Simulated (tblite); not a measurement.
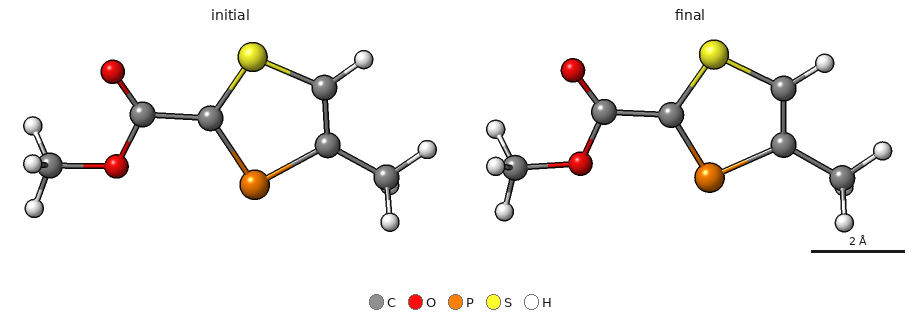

The structure of C6H7O2PS before (left) and after (right) a relaxation, at one scale.

Style: ball-and-stick. Shown at a tilt.

These are results of GFN2-xTB geometry optimisation, gas phase in tblite, not measurements. 

> Summarise the run.

An H atom moves most after the best rigid fit: 0.23 Å. By element the largest moves are H 0.23 Å, P 0.21 Å, C 0.12 Å, O 0.10 Å, S 0.07 Å. Some distances before and after: C–P 1.863 → 1.721 Å, C–P 1.842 → 1.781 Å, C–C 1.387 → 1.358 Å, C–O 1.440 → 1.417 Å. Among the angles between lasting bonds that change: P–C–C 117.3° → 121.4°, C–P–C 89.6° → 92.5°, C–C–P 124.5° → 121.7°. Over 42 geometry steps the energy falls by 9.62 kcal/mol. Cost: 0.37 s on 1 thread of Arm Neoverse V1 (shared host).
